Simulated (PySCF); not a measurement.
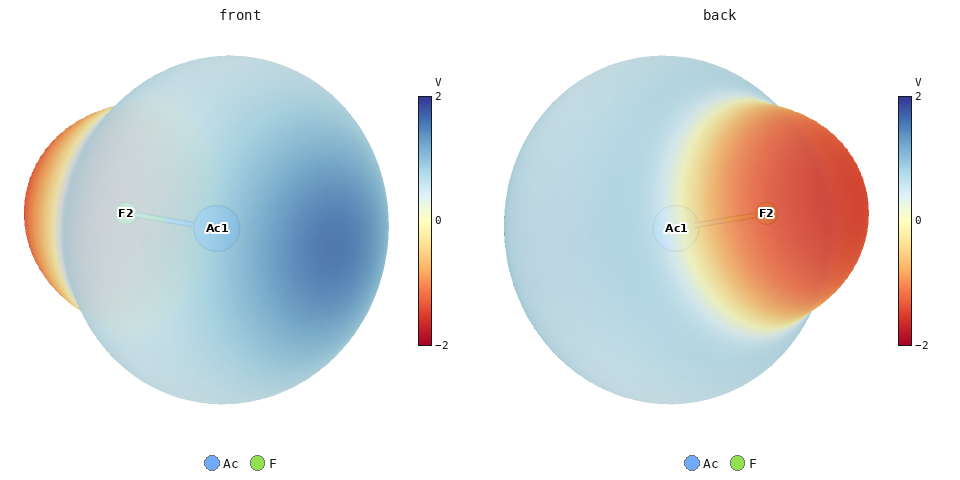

The picture shows: AcF. The electrostatic potential painted on the density surface at 0.001 e/bohr³, seen from the front and from behind; red is negative and blue positive.

Method: PBE0/ANO-RCC-VDZP, spin-free X2C-1e, Gaussian nucleus, at a bond length of 2.137 Å in PySCF 2.14.0.

### Where is the surface potential most negative and most positive?

The most negative region (about −1.5 V, or −35 kcal/mol for a unit charge) lies over F2, the most positive (about +1.6 V, or +37 kcal/mol for a unit charge) over Ac1.
